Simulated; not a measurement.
# NO+ (nitrosonium) at HF/cc-pVQZ (1 point charge)

What is the vertical singlet–triplet gap of NO+ (nitrosonium) at HF/cc-pVQZ (1 point charge)? 

Program for the calculation: unnamed code.

### 1 The molecule

NO+ has 2 atoms, charge +1, and is taken as a singlet. As SMILES, `N#[O+]`. The bond length is the measured one.

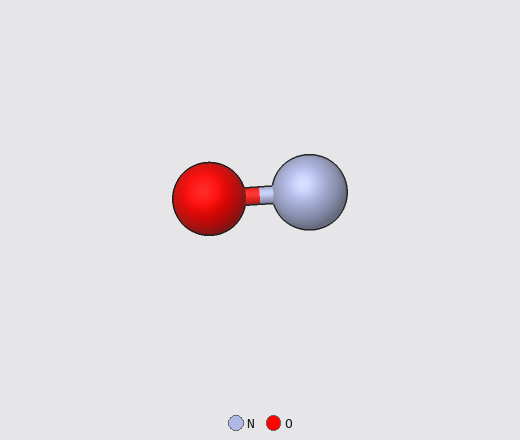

The structure, seen from a chosen angle (nitrogen light blue, oxygen red).

### 2 Energy and gradient at HF/cc-pVQZ (1 point charge)

File input.yaml:

```yaml
crystal:
  periodic: [false, false, false]
  atoms:
    - {symbol: "N", position_ang: [0.000000, 0.000000, 0.000000]}
    - {symbol: O, position_ang: [0.000000, 0.000000, 1.063220]}
basis:
  gaussian:
    orbitals: cc-pVQZ
    point_charges: [{charge: 2, position_ang: [-3.1355, 2.9141, -0.5733]}]
total_charge: 1
hamiltonian: {xc: hf, pseudopotentials: {relativity: none}}
accuracy: high
scf: {lower_state_search: standard}
output: {forces: true}
```

Started as:

```console
$ dft run input.yaml --threads 1 --pin off --max-ram 2610MiB --events-out events.jsonl --progress --plain --runs-dir runs
```

Standard output:

```text
Warning: RAYON_NUM_THREADS=1 ignored (pool sized by the plan → 1); use --threads N
Functional definition: HF
  name "HF"
  exchange = exact_x
  correlation = 0
1618 factors; integrals over basis functions are off by at most 2.8e-9 eV
mean field evaluation 1: about -3501.4342 eV, gradient 3.4e1 eV
mean field evaluation 2: about -3501.4346 eV, gradient 3.4e1 eV
mean field evaluation 4: about -3503.1132 eV, gradient 2.3e0 eV
mean field evaluation 8: about -3503.1254 eV, gradient 1.4e-5 eV
mean field -3503.12539901 eV, -128.7374839100 hartree, gradient 1.5e-8 eV, S^2 0.000000; 0 other end points of the search recorded, 0 dependent functions left out
the calculation of the forces begins
reference -3503.12539901 eV, -128.7374839100 hartree; 7, 7 occupied and 103, 103 virtual orbitals, 1618 factors
Total energy: -3503.12539901 eV, -128.7374839100 hartree
Atom 0 at     0.000000     0.000000     0.000000 Å, force     0.613092    -0.569801     7.532266 eV/Å
Atom 1 at     0.000000     0.000000     1.063220 Å, force     0.398796    -0.370637    -7.212023 eV/Å
Dipole moment:     0.059785    -0.055564    -0.101424 e Å
```

Wall time 3.9 s (1 thread of Arm Neoverse V2, shared host); peak memory 0.23 GiB.

### 3 The triplet at the same level

input.yaml, as its differences from that of step 2:

```diff
@@ -10,2 +10,3 @@
 total_charge: 1
+magnetization: {spin_polarized: false, initial_magnetization: 2}
 hamiltonian: {xc: hf, pseudopotentials: {relativity: none}}
```

Started as:

```console
$ dft run input.yaml --threads 1 --pin off --max-ram 2610MiB --events-out events.jsonl --progress --plain --runs-dir runs
```

Standard output (excerpt; [...] marks lines left out):

```text
Warning: RAYON_NUM_THREADS=1 ignored (pool sized by the plan → 1); use --threads N
[... 2 set-up lines as earlier in the session ...]
[...]
1618 factors; integrals over basis functions are off by at most 2.8e-9 eV
[...]
mean field -3496.19702763 eV, -128.4828709579 hartree, gradient 1.9e-8 eV, S^2 2.000000; 7 other end points of the search recorded, 0 dependent functions left out
[...]
reference -3496.19702763 eV, -128.4828709579 hartree; 8, 6 occupied and 102, 104 virtual orbitals, 1618 factors
Total energy: -3496.19702763 eV, -128.4828709579 hartree
Atom 0 at     0.000000     0.000000     0.000000 Å, force     0.404111    -0.375577   -20.380393 eV/Å
Atom 1 at     0.000000     0.000000     1.063220 Å, force     0.516812    -0.480320    20.724022 eV/Å
Dipole moment:     0.166430    -0.154678     0.001349 e Å
```

Run time: 12 s. Hardware: 1 thread of Arm Neoverse V2, shared host; peak memory 0.24 GiB.

### 4 Summary of results

At HF/cc-pVQZ (1 point charge):

| quantity | value |
| --- | --- |
| singlet: total energy | -128.73748 Eh |
| singlet: largest force on an atom | 7.579 eV/Å |
| triplet: total energy | -128.48287 Eh |
| triplet: ⟨S²⟩ | 2.000 |
| triplet: largest force on an atom | 20.736 eV/Å |
| vertical energy of the triplet above the singlet | 6.928 eV |

In words: At this shape the triplet lies 6.93 eV (668 kJ/mol) above the singlet. The largest force (singlet) is 7.58 eV/Å: the shape isn't a stationary point for this species at this level.
